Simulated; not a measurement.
CH4FNOSi (SMILES FC1N[SiH2]O1)

Input file:

```
crystal:
  periodic: [false, false, false]
  atoms:
    - {symbol: F, position_ang: [-0.120692, 2.017641, 0.407117]}
    - {symbol: C, position_ang: [0.130223, 0.957507, -0.429449]}
    - {symbol: N, position_ang: [0.918100, -0.058925, 0.202815]}
    - {symbol: Si, position_ang: [-0.465983, -1.079519, 0.182712]}
    - {symbol: O, position_ang: [-1.050301, 0.241841, -0.675766]}
    - {symbol: H, position_ang: [0.540639, 1.390254, -1.346992]}
    - {symbol: H, position_ang: [1.676041, 0.185952, 0.813352]}
    - {symbol: H, position_ang: [-0.373400, -2.315833, -0.626868]}
    - {symbol: H, position_ang: [-1.166028, -1.385216, 1.455981]}
basis:
  gaussian: {orbitals: def2-TZVPP}
hamiltonian: {xc: pbe0, dispersion: d4}
output: {orbitals: {seedname: orbitals}}
```

Command:

```sh
dft run in.yaml --threads 2 --pin off --events-out ev --progress --plain --max-ram 4352MiB
```

Geometry: PBE0-D4/def2-TZVP.

These are results of an electronic-structure code, RKS PBE0-D4/def2-TZVPP, not measurements.

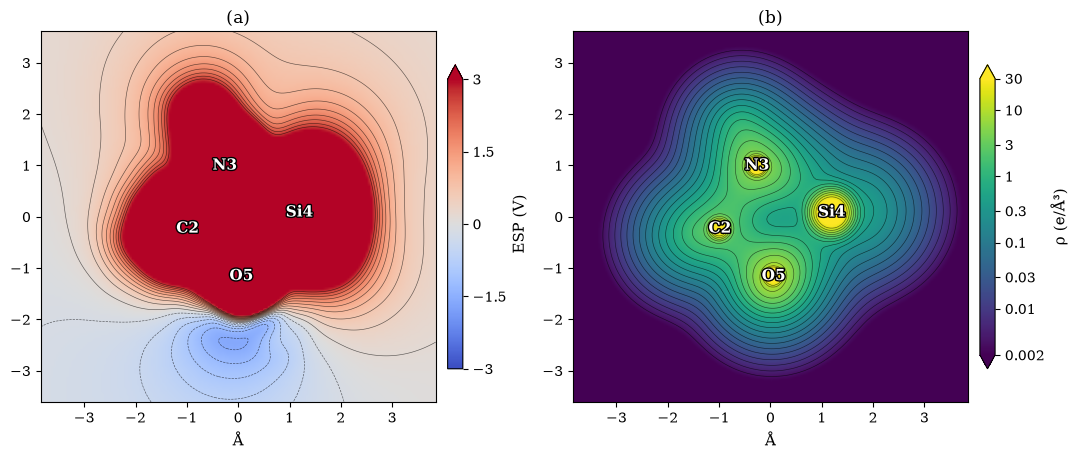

Figure 1. (a) molecular electrostatic potential; (b) total electron density on the plane of atoms N3, Si4 and O5.

**Describe what can be read from this map.**

- The section cuts through C, N, Si and O sites.
- C–O (1.40 Å): ρ at the midpoint is about 2.2 e/Å³, with its minimum of 1.9 e/Å³ about 0.5 Å from C.
- C–N (1.43 Å): ρ is about 2.1 e/Å³ halfway.
- Si–O (1.68 Å): ρ at the midpoint is about 1.1 e/Å³.
- Si–N (1.72 Å): ρ at the midpoint is about 1.1 e/Å³.
- In this plane, outside the dense part of the molecule, the potential is most negative (−1.6 V) near O5.

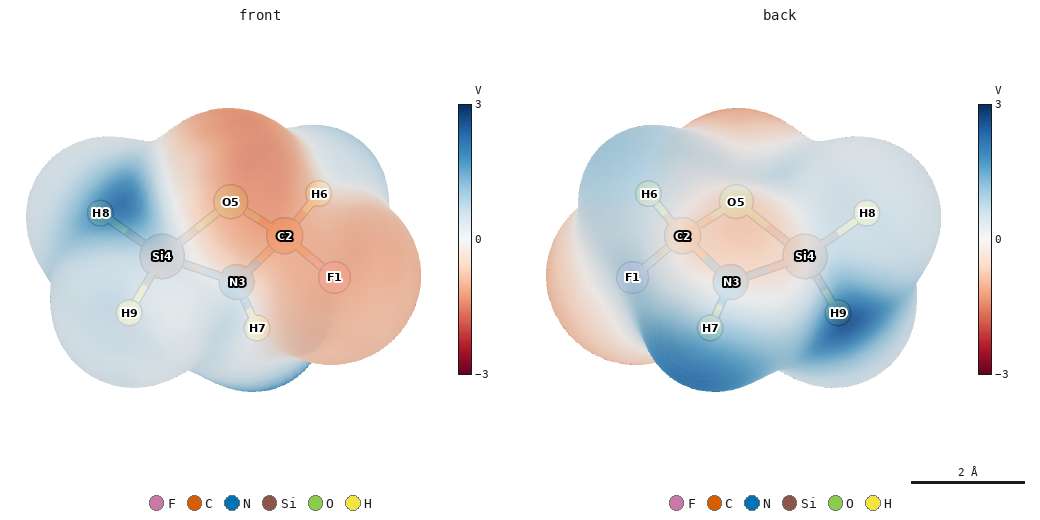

Figure 2. The molecular electrostatic potential painted on the density surface at 0.002 e/bohr³, seen from the front and from behind; the colour scale runs from red (negative) to blue (positive).

**Where is the surface potential most negative and most positive?**

The most negative region (about −1.4 V) lies over O5, the most positive (about +2.4 V) over Si4. O5 is a likely acceptor of a hydrogen bond.

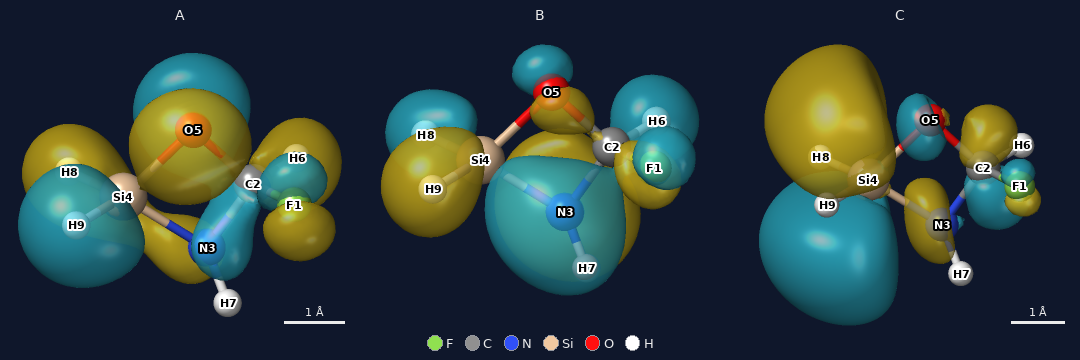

Figure 3. Three frontier orbitals at ±0.08 Å⁻³ᐟ² (yellow and cyan are the two phases), in no order.

**Which picture is the HOMO−1, the HOMO and the LUMO?**

A is the HOMO−1 (−8.93 eV). By Hirshfeld shares it lies mainly on O5 (about 50 %), Si4 (about 15 %), H9 (about 10 %), C2 (about 5 %) and F1 (about 5 %). B is the HOMO (−7.92 eV). Its weight (Hirshfeld) is mainly on N3 (about 60 %), Si4 (about 10 %) and C2 (about 5 %). C is the LUMO (−0.54 eV). It lies mainly on Si4 (about 65 %), H9 (about 10 %), H8 (about 10 %), N3 (about 5 %) and O5 (about 5 %).

**What is the HOMO–LUMO gap?**

7.38 eV between the orbital energies.

Run time: the PBE0-D4/def2-TZVPP single point behind this (9 atoms in its input) took 8 s of wall time on 2 threads of Arm Neoverse N1. The host was shared with other jobs. The program was a development build.
